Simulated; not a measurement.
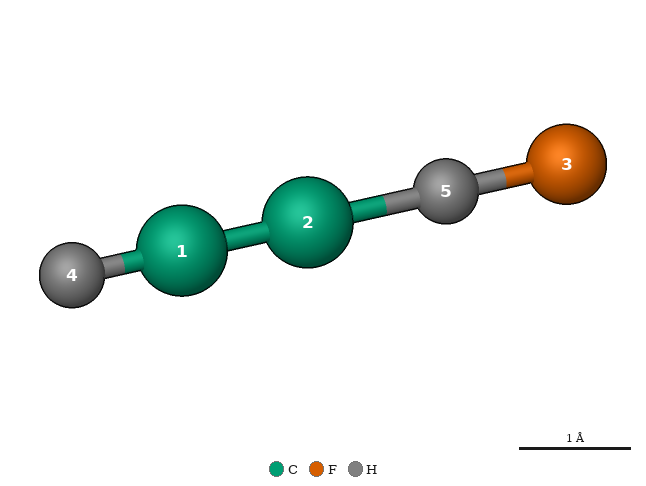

State: charge −1, singlet. The computed structure is the end point of a PBE0-D4/def2-TZVPD optimisation. No frequency run is at hand to confirm it as a minimum.

Estimate the angles C2–C1–H4, C1–C2–H5, C2–H5–F3.

```csv
angle,degrees
C2–C1–H4,180.0
C1–C2–H5,180.0
C2–H5–F3,180.0
```

Timing: the PBE0-D4/def2-TZVPD run behind this (5 atoms in its input) took 10 s (wall time) on 2 threads of Arm Neoverse V2. The host was shared, so the time is rough. The program was a development build.
